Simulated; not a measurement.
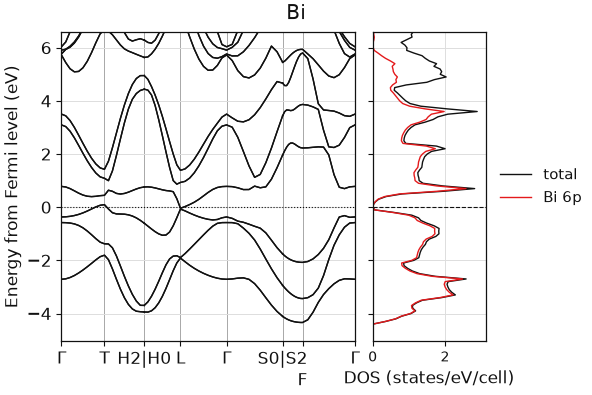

The picture comes from a calculation with the program.

Band structure and density of states. Energies are counted from the Fermi level. The partial curves are projected on Löwdin-orthogonalised atomic shells; they sum to less than the total at higher energies, where shells without a projector contribute.

What lattice type does the k path imply?

A rhombohedral lattice: the path Γ–T–H2|H0–L–Γ–S0|S2–F–Γ runs through the special points of its Brillouin zone.

This input was run:

```
crystal:
  lattice:
    - [2.3213746337, 1.3402462697, 4.099967939]
    - [-2.3213746337, 1.3402462697, 4.099967939]
    - [0.0, -2.6804925393, 4.099967939]
  atoms:
    - { symbol: Bi, position: [0.2317491723, 0.2317491723, 0.2317491723] }
    - { symbol: Bi, position: [0.7682508277, 0.7682508277, 0.7682508277] }
basis:
  ecutwfc: 600
  ecutrho_ratio: 5
kpoints:
  mp_grid: { grid: [12, 12, 12] }
  band_path:
    path:
      - [[0.0, 0.0, 0.0], [0.5, 0.5, 0.5], [0.76209446, 0.23790554, 0.5]]
      - [[0.5, -0.23790554, 0.23790554], [0.5, 0.0, 0.0], [0.0, 0.0, 0.0], [0.36895277, -0.36895277, 0.0]]
      - [[0.63104723, 0.0, 0.36895277], [0.5, 0.0, 0.5], [0.0, 0.0, 0.0]]
    npoints: 10
hamiltonian:
  xc: pbe
scf:
  occupations: { method: gaussian, width: 0.05 }
  n_extra_bands: 26
output:
  forces: true
  stress: true
  eigenvalues: true
  populations: true
  dos: { projected: true, de: 0.02, nscf_kmesh: { grid: [18, 18, 18] } }
  bader: true
magnetization:
  noncollinear: true
  spin_orbit: true
checkpoint:
  read: start.run
  write: ck
  compress: false
  write_wavefunctions: false
  write_every: 100000
```

Metal, semiconductor or insulator?

A metal: bands cross the Fermi level along this path.

Which levels at F lie nearest to the Fermi level?

At F the nearest levels lie 2.08 eV below and 2.23 eV above the Fermi level.

By band count a gap could open at this filling. What closes it?

The last band that the electron count would fill rises to 0.10 eV above the Fermi level at T, leaving holes there, and the next band dips to 0.04 eV below it at L, holding electrons: an overlap of 0.14 eV, small enough to call it a semimetal.

Time and hardware: a run of the calculation behind this (2 atoms in its input, 3 SCF iterations) needed 5.4 min of wall time on 4 threads (processor not recorded). The program was a development build.
